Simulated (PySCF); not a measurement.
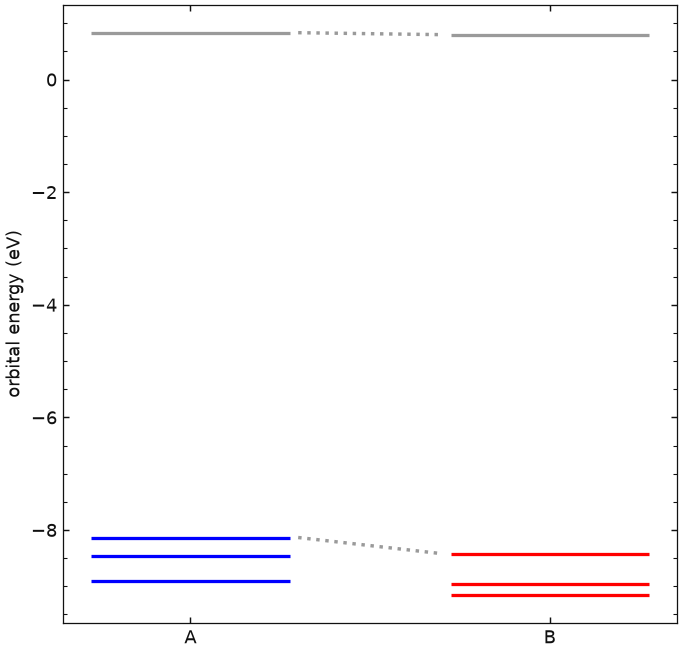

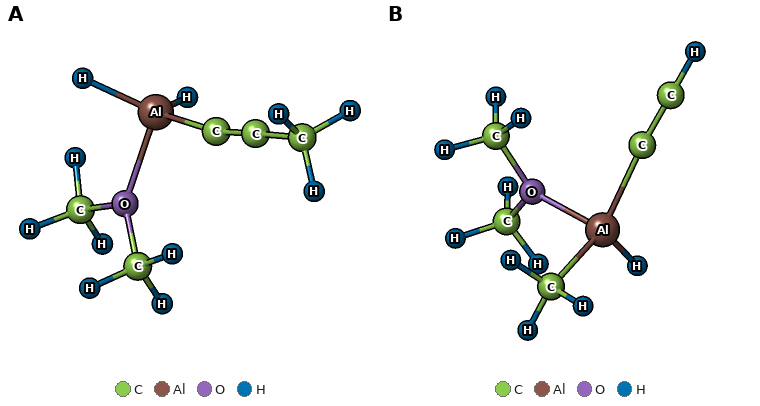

Related molecules: A is C₅H₁₁AlO, SMILES CC#[C][AlH2-][O+](C)C, singlet; B is C₅H₁₁AlO, SMILES C#[C][Al@@H-]([CH3])[O+](C)C, singlet. Frontier orbital energies, CAM-B3LYP/def2-SVPD with PySCF, at a GFN2-xTB geometry (no frequency check); drawn are at most three filled levels and, in grey, the LUMO with any level within 0.03 eV of it; dotted lines join the HOMOs and the LUMOs.

Q: What does the change do to the frontier levels?

A: From A to B the HOMO falls by 0.29 eV and the LUMO hardly moves, so the separation goes from 8.97 to 9.22 eV.

Caveats, for all or some of the runs: empty levels above zero depend strongly on the basis; one conformer of a flexible molecule; the tight-binding geometry is rougher than a DFT one and adds to the error.

Run times: two timed runs behind this (TDDFT CAM-B3LYP/def2-SVPD; inputs of 18 atoms) needed 1.7 min of wall time each, on one thread of Arm Neoverse N1. The hosts were shared with other jobs.
